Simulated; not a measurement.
# SnGe2: a changed input and its effect

System: SnGe2 (P-3m1, 6 atoms in the cell).
Method of run A: DFT, r2SCAN, plane waves, PAW, no spin polarisation.

The structure was built on a prototype by a generator. The geometry comes from this level: r2SCAN. Text and figures count atoms from 1; the logs count them from 0 in places.

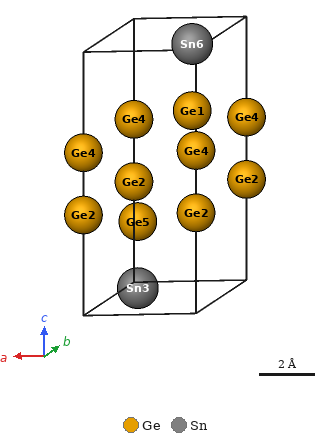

**Figure 1.** The structure (spheres-only view of the cell of the calculation, seen at an oblique angle; atoms are numbered from 1 in the order of the input). An atom can appear more than once, as a periodic image.

Input file, run A:
```yaml
crystal:
  lattice:
    - [4.1405092815, 0.0, 0.0]
    - [-2.0702546407, 3.5857862224, 0.0]
    - [0.0, 0.0, 10.2557129345]
  atoms:
    - { symbol: Ge, position: [0.3333333333, 0.6666666667, 0.6880136606] }
    - { symbol: Ge, position: [0.0, 0.0, 0.3817931794] }
    - { symbol: Sn, position: [0.6666666667, 0.3333333333, 0.0593106494] }
    - { symbol: Ge, position: [0.0, 0.0, 0.6182068206] }
    - { symbol: Ge, position: [0.6666666667, 0.3333333333, 0.3119863394] }
    - { symbol: Sn, position: [0.3333333333, 0.6666666667, 0.9406893506] }
kpoints:
  mp_grid: { grid: [6, 6, 2] }
hamiltonian:
  xc: r2scan
scf:
  occupations: { method: fermi_dirac, width: 0.02 }
  n_extra_bands: 5
output:
  forces: true
  stress: true
  eigenvalues: true
```

Command:
```bash
dft run input.yaml --threads 2 --pin off --max-ram 3686MiB --backend cpu --events-out ev --progress --plain --runs-dir out
```

Hardware: 2 threads of Arm Neoverse V1, 24 GiB of memory available, shared host.

Output, shortened to warnings, some set-up lines, iterations and results (run A):
```
Basis set: ecut = 500 eV, 3835 PW (Γ), exchange–correlation on 128×128×300 points (64 copies of the dense FFT grid, shifted against one another)
Symmetry: 12 space group operations
k-points: 14 of 72
Initial density: superposition of atomic densities (neutral atoms: chi_scale 0, normalization atom), corrected by the library's trained network
[...]
SCF iter   1: F=—  HF=-29288.082893 eV  |F-HF|=—  |Δ(HF+E_count)|=         —  Δρ=6.02e-3  dr2=7.32e-2  dr2_τ=1.69e-2  ethr=1.77e-3  ⟨swp⟩=6.7  Hψ=2622  notcnv=0
SCF iter   2: F=—  HF=-29288.131865 eV  |F-HF|=—  |Δ(HF+E_count)|=   4.90e-2  Δρ=4.42e-3  dr2=3.12e-2  dr2_τ=3.56e-4  ethr=8.72e-5  ⟨swp⟩=3.2  Hψ=1494  notcnv=0  defer=9
SCF iter   3: F=—  HF=-29288.102883 eV  |F-HF|=—  |Δ(HF+E_count)|=   2.90e-2  Δρ=6.53e-4  dr2=1.22e-3  dr2_τ=1.06e-5  ethr=3.71e-5  ⟨swp⟩=3.1  Hψ=1352  notcnv=0  defer=9
SCF iter   4: F=—  HF=-29288.102917 eV  |F-HF|=—  |Δ(HF+E_count)|=   3.44e-5  Δρ=2.51e-4  dr2=3.07e-4  dr2_τ=2.95e-6  ethr=1.45e-6  ⟨swp⟩=3.0  Hψ=1250  notcnv=0  defer=9
SCF iter   5: F=—  HF=-29288.102835 eV  |F-HF|=—  |Δ(HF+E_count)|=   8.17e-5  Δρ=5.20e-5  dr2=5.67e-6  dr2_τ=1.22e-7  ethr=3.65e-7  ⟨swp⟩=2.0  Hψ=1234  notcnv=0  defer=9
SCF iter   6: F=—  HF=-29288.102860 eV  |F-HF|=—  |Δ(HF+E_count)|=   2.45e-5  Δρ=1.76e-5  dr2=6.69e-7  dr2_τ=2.86e-8  ethr=6.75e-9  ⟨swp⟩=3.0  Hψ=1268  notcnv=0  defer=9
SCF iter   7: F=-29288.102860 eV  HF=-29288.102860 eV  |F-HF|=3.46e-8  |Δ(HF+E_count)|=   9.56e-8  Δρ=5.59e-6  dr2=3.86e-8  dr2_τ=1.36e-9  ethr=1.19e-10  ⟨swp⟩=9.1  Hψ=2799  …
SCF 1 converged in 7 iterations: F = -29288.102860 eV  dr2 = 3.86e-8
SCF converged after 7 iterations
Free energy (F): -29288.102860 eV
Harris-Foulkes:  -29288.102860 eV  (|F-HF|=3.46e-8)
Internal energy: -29288.101763 eV  (E = F + TS)
E sigma→0 (E₀):  -29288.102312 eV
Entropy (-TS):   -0.001097 eV (-0.183 meV/atom)
Fermi energy:    8.830684 eV
--- Per-component energies (eV) ---
  E_band       = -867.211888
  E_kinetic    = 821.458873
  E_local      = -12260.194217  (includes V_loc(G=0)·N_el)
  E_nonlocal   = 1613.974539
  E_hartree    = 5722.448127
  E_xc         = -1025.823574
  E_vxc        = -481.263233  (∫ρ·V_xc dr)
  E_paw        = -16457.998129  (= ΣΔE_a)
  E_vpaw       = -2034.746483  (= ΣTr[D̂ρ^β])
  E_aug_tail   = 0.000056  (compensation charges beyond the density's cutoff)
  E_vtau       = 28.662915  (kinetic-family band-sum trace: ∫τ·v_τ [+ j·A + Jᵃ·Aᵃ] dr)
  E_ewald      = -7699.095015
  E_core_change = -2.872423  (= ΣΔE_core)
  E_smearing   = -0.001097  (= −TS)
  E_closure    = 0.000000  (closes the sum)
  Σ components = -29288.102860   (vs F -29288.102860, Δ=0.00e0)
--- Forces (eV/Å), atoms counted from 1 ---
  atom   1  Ge     0.00000000    -0.00000000    -0.05011291
  atom   2  Ge     0.00000000    -0.00000000    -0.09202435
  atom   3  Sn    -0.00000000    -0.00000000     0.08438789
  atom   4  Ge    -0.00000000     0.00000000     0.09202435
  atom   5  Ge    -0.00000000     0.00000000     0.05011291
  atom   6  Sn    -0.00000000     0.00000000    -0.08438789
  max |Σ_I F_I| component: 3.24e-17 eV/Å
--- Stress (GPa, compression-positive) ---
        3.962619       0.000000      -0.000000
        0.000000       3.962619      -0.000000
        0.000000       0.000000       3.955489
  P = ⅓ Tr σ = 3.9602 GPa (39.602 kbar)
```

The input of run B differs as follows (lines with − go, lines with + come):
```diff
-    - [4.1405092815, 0.0, 0.0]
-    - [-2.0702546407, 3.5857862224, 0.0]
-    - [0.0, 0.0, 10.2557129345]
+    - [4.2267946071, 0.0, 0.0]
+    - [-2.1133973035, 3.6605115063, 0.0]
+    - [0.0, 0.0, 10.4694348392]
```

Predict how the results change.

With the same functional and potentials, run B lies 18.7 meV per atom lower. The gap on the mesh goes from 0.07 to 0.01 eV. The pressure goes from 3.96 to −0.01 GPa. The largest force goes from 0.092 to 0.002 eV/Å. The volume per atom goes from 25.38 to 27.00 Å³. The cell is scaled evenly with the atoms at fixed fractional positions, so −ΔP/Δ ln V estimates the bulk modulus midway between the two volumes: about 64 GPa. The number of SCF iterations is the same. The plane waves at Γ go from 3835 to 4125.

Output, shortened to warnings, some set-up lines, iterations and results (run B):
```
Basis set: ecut = 500 eV, 4125 PW (Γ), exchange–correlation on 128×128×320 points (64 copies of the dense FFT grid, shifted against one another)
Symmetry: 12 space group operations
k-points: 14 of 72
Initial density: superposition of atomic densities (neutral atoms: chi_scale 0, normalization atom), corrected by the library's trained network
[...]
SCF iter   1: F=—  HF=-29288.201576 eV  |F-HF|=—  |Δ(HF+E_count)|=         —  Δρ=5.69e-3  dr2=6.03e-2  dr2_τ=1.30e-2  ethr=1.77e-3  ⟨swp⟩=6.4  Hψ=2572  notcnv=0
SCF iter   2: F=—  HF=-29288.235983 eV  |F-HF|=—  |Δ(HF+E_count)|=   3.44e-2  Δρ=3.64e-3  dr2=1.50e-2  dr2_τ=2.16e-4  ethr=7.18e-5  ⟨swp⟩=3.1  Hψ=1487  notcnv=0  defer=10
SCF iter   3: F=—  HF=-29288.215732 eV  |F-HF|=—  |Δ(HF+E_count)|=   2.03e-2  Δρ=9.01e-4  dr2=3.95e-3  dr2_τ=1.15e-5  ethr=1.79e-5  ⟨swp⟩=2.1  Hψ=1299  notcnv=0  defer=10
SCF iter   4: F=—  HF=-29288.215179 eV  |F-HF|=—  |Δ(HF+E_count)|=   5.53e-4  Δρ=2.20e-4  dr2=1.36e-4  dr2_τ=4.06e-6  ethr=4.70e-6  ⟨swp⟩=3.0  Hψ=1258  notcnv=0  defer=10
SCF iter   5: F=—  HF=-29288.215137 eV  |F-HF|=—  |Δ(HF+E_count)|=   4.14e-5  Δρ=6.90e-5  dr2=3.40e-6  dr2_τ=2.07e-7  ethr=1.61e-7  ⟨swp⟩=2.0  Hψ=957  notcnv=0  defer=10
SCF iter   6: F=—  HF=-29288.215167 eV  |F-HF|=—  |Δ(HF+E_count)|=   2.97e-5  Δρ=1.21e-5  dr2=5.52e-7  dr2_τ=1.28e-8  ethr=4.05e-9  ⟨swp⟩=2.0  Hψ=959  notcnv=0  defer=10
SCF iter   7: F=-29288.215167 eV  HF=-29288.215167 eV  |F-HF|=3.48e-8  |Δ(HF+E_count)|=   3.76e-8  Δρ=3.65e-6  dr2=5.67e-8  dr2_τ=1.02e-9  ethr=1.19e-10  ⟨swp⟩=9.6  Hψ=2813  …
SCF 1 converged in 7 iterations: F = -29288.215167 eV  dr2 = 5.67e-8
SCF converged after 7 iterations
Free energy (F): -29288.215167 eV
Harris-Foulkes:  -29288.215167 eV  (|F-HF|=3.48e-8)
Internal energy: -29288.211861 eV  (E = F + TS)
E sigma→0 (E₀):  -29288.213514 eV
Entropy (-TS):   -0.003306 eV (-0.551 meV/atom)
Fermi energy:    7.911479 eV
--- Per-component energies (eV) ---
  E_band       = -926.484675
  E_kinetic    = 815.908221
  E_local      = -12509.760983  (includes V_loc(G=0)·N_el)
  E_nonlocal   = 1611.835421
  E_hartree    = 5818.044206
  E_xc         = -1023.299595
  E_vxc        = -477.796521  (∫ρ·V_xc dr)
  E_paw        = -16456.140242  (= ΣΔE_a)
  E_vpaw       = -2031.393442  (= ΣTr[D̂ρ^β])
  E_aug_tail   = 0.000063  (compensation charges beyond the density's cutoff)
  E_vtau       = 28.630596  (kinetic-family band-sum trace: ∫τ·v_τ [+ j·A + Jᵃ·Aᵃ] dr)
  E_ewald      = -7541.926527
  E_core_change = -2.872423  (= ΣΔE_core)
  E_smearing   = -0.003306  (= −TS)
  E_closure    = 0.000000  (closes the sum)
  Σ components = -29288.215167   (vs F -29288.215167, Δ=0.00e0)
--- Forces (eV/Å), atoms counted from 1 ---
  atom   1  Ge     0.00000000    -0.00000000    -0.00062449
  atom   2  Ge     0.00000000    -0.00000000    -0.00026481
  atom   3  Sn     0.00000000     0.00000000    -0.00230684
  atom   4  Ge    -0.00000000     0.00000000     0.00026481
  atom   5  Ge    -0.00000000     0.00000000     0.00062449
  atom   6  Sn     0.00000000     0.00000000     0.00230684
  max |Σ_I F_I| component: 2.31e-17 eV/Å
--- Stress (GPa, compression-positive) ---
       -0.004450       0.000000      -0.000000
       -0.000000      -0.004450      -0.000000
       -0.000000      -0.000000      -0.011640
  P = ⅓ Tr σ = -0.0068 GPa (-0.068 kbar)
```

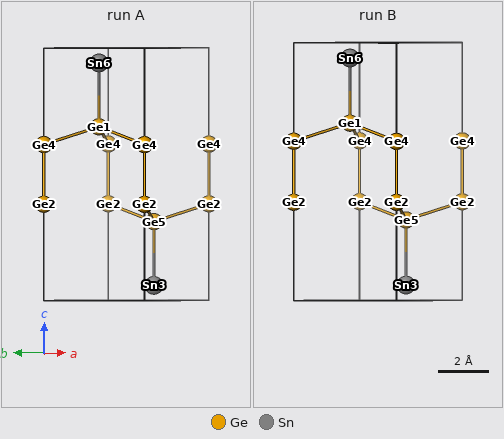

**Figure 2.** The two input geometries at one scale (ball-and-stick view of the cell of the calculation, seen at an oblique angle). The atoms keep their places relative to the cell (all moves are under 0.005 Å). The drawn cell changes as follows: a = b 4.141 → 4.227 Å (+2.1 %), c 10.256 → 10.469 Å (+2.1 %); the volume changes by +6.4 %. Among the contacts that change: Sn3–Sn6 2.682 → 2.738 Å, Ge1–Sn6 2.591 → 2.645 Å, Ge1–Ge4 2.495 → 2.547 Å, Ge2–Ge4 2.425 → 2.475 Å.

The two runs side by side:

| quantity | run A | run B |
| --- | --- | --- |
| outcome | converged | converged |
| free energy per atom (eV) | −4881.3505 | −4881.3692 |
| energy per atom, smearing taken to zero (eV) | −4881.3504 | −4881.3689 |
| gap on the mesh (eV) | 0.07 | 0.01 |
| pressure (GPa) | 3.96 | −0.01 |
| volume per atom (Å³) | 25.38 | 27.00 |
| largest force (eV/Å) | 0.092 | 0.002 |
| SCF iterations | 7 | 7 |
| irreducible k-points | 14 | 14 |
| plane waves at Γ | 3835 | 4125 |
| wall time (shared host) | 8.1 s | 8 s |
